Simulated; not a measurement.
Below: the transmission against energy of Pt wire along [100], 4 atoms a period, Ag in place of one Pt.

Computed with an electronic-structure code: DFT PBE, plane waves, PAW; transmission of a junction in a wire. Run with cutoff 350 eV, 1×1×3 k-mesh, Fermi-Dirac occupations, smearing width 0.05 eV, collinear spin, defect Ag in place of one Pt, PAW set soft 2, starting moments on Pt, summing to 9.37 μB. The run is spin-polarised, with a total moment of 12.30 μB a cell (absolute 12.79). The program's warnings: cutoff below recommended and xc potential rough in thin density. The program calls the step of the lead's Hamiltonian too large. The largest term of its error estimate for the conductance is 88 %. Spin-orbit coupling is left out.

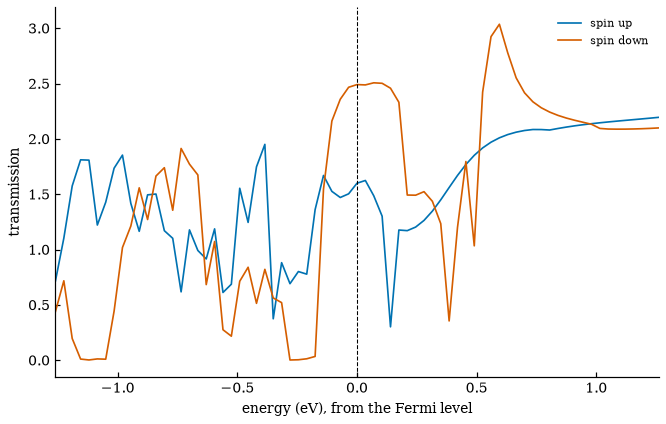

Transmission, plotted against energy.

Q: What does this show?

The transmission at the Fermi level comes to 1.60 (spin up) and 2.49 (spin down). Each channel passes at most one electron wave, so a value between whole numbers means that at least one channel is partly reflected.

The run (SCF, transmission and DOS, PBE, spin-polarised, AgPt27, 28 atoms, k-mesh 1×1×3, cutoff 350 eV) took 13 min on 4 threads of Arm Neoverse V2, shared host.

[Hosts, paths, dates, database ids (printed as entryN), source tags and the programs' standing remarks are cut or masked in the printed files.]
